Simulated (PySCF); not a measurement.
Au(NCMe)Me (C$_{3}$H$_{6}$AuN).

Level of theory: PBE0/def2-SVP (PySCF), at a geometry from GFN2-xTB. Core potentials replace the inner electrons of Au; spin–orbit coupling isn't included. This is a single-reference result, which may miss multireference character in this system. No frequency check shows the geometry to be a minimum. GFN2-xTB bond lengths at metals and heavier atoms can be off by up to 0.1 Å and shapes distorted, which carries into these values. Without diffuse functions Rydberg states are missing, so the states' numbers hold for this basis only.

Input script:

```python
import numpy as np
from pyscf import gto, scf, dft, tdscf
from pyscf.scf import atom_ks, atom_hf
from scipy.linalg import block_diag

def solve(mol, dm0=None, hcore=None):
    mf = (dft.UKS if mol.spin else dft.RKS)(mol, xc='pbe0')
    mf.grids.level = 3
    mf = mf.density_fit(auxbasis='def2-universal-jkfit')
    mf.conv_tol, mf.max_cycle = 1e-8, 80
    if hcore is not None:
        mf.get_hcore = lambda *args: hcore
    mf.kernel(dm0)
    if not mf.converged:
        mf = mf.newton().run(mf.mo_coeff, mf.mo_occ, max_cycle=30)
    assert mf.converged, 'SCF not converged'
    return mf

mol = gto.M(atom='''
Au    -0.49395     0.00111     0.00005
N      1.44222     0.01671    -0.00022
C      2.59051     0.00088    -0.00019
C      4.01921    -0.01647     0.00009
H      4.38496     0.23825     0.99858
H      4.38505     0.74416    -0.70644
H      4.38479    -0.98539    -0.29206
C     -2.51101    -0.01803    -0.00030
H     -2.94021    -0.71737     0.69794
H     -2.94013    -0.24560    -0.97034
H     -2.93996     0.96328     0.27237
''', basis='def2-svp', ecp={'Au': 'def2-svp'}, charge=0, spin=0, verbose=4)
mf = solve(mol)
td = mf.TDA()
td.nstates, td.singlet, td.conv_tol = 6, True, 1e-5
td.kernel()
td.analyze()
x, y = np.array([p[0] for p in td.xy]), np.array([p[1] + 0 * p[0] for p in td.xy])
f, mu = td.oscillator_strength(), td.transition_dipole()
nto = [td.get_nto(state=i + 1, verbose=4) for i in range(len(td.e))]
# spherically averaged free atoms, for the promolecule
atom_ks.AtomSphAverageRKS.init_guess_by_vsap = lambda self, mol=None: self.init_guess_by_minao(mol)  # core potentials
atm = atom_ks.get_atm_nrks(mol, xc='pbe0')
pro = block_diag(*[(atm[a[0]][2] * atm[a[0]][3]) @ atm[a[0]][2].T for a in mol._atom])
np.savez('result.npz', e=td.e, f=f, ok=td.converged, w=[n[0] for n in nto], nto=[n[1] for n in nto], x=x, y=y, c=mf.mo_coeff, occ=mf.mo_occ, eps=mf.mo_energy, pro=pro, mu=mu)
```

Run with:

```sh
OMP_NUM_THREADS=1 python input.py
```

The run took 4.9 min on 1 thread of Intel(R) Xeon(R) Processor @ 2.50GHz (Skylake/Cascade Lake), on a shared host, peak memory 0.66 GiB.

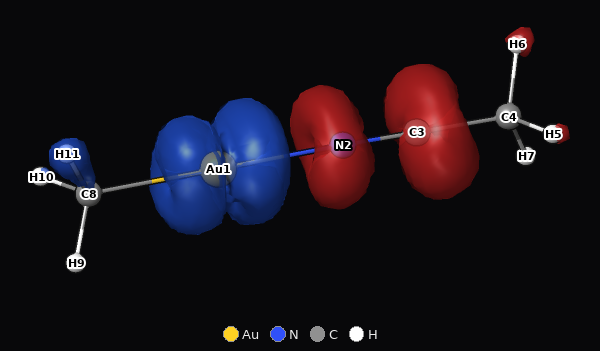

Unrelaxed difference density of S₃ less the ground state (TDA singlet states), ±0.04 e/Å³; red: gain, blue: loss.

Question: How does the charge move on excitation?

Answer: 0.74 e is displaced in all, of which about 0.6 e passes between atoms: Au1 (0.48 e) and C8 (0.06 e) lose electrons and C3 (0.24 e) and N2 (0.21 e) gain them. The state: 5.75 eV (216 nm), f = 0.000 (very weak), metal-to-ligand charge transfer; the leading pair carries 64 %; hole on Au1 (67 %), C3 (10 %) and N2 (7 %), electron on C3 (33 %), N2 (27 %) and Au1 (19 %) (shares are of the whole state, not of the leading pair alone); their centroids lie 2.1 Å apart; S₄ and S₅ lie within 0.1 eV of it.
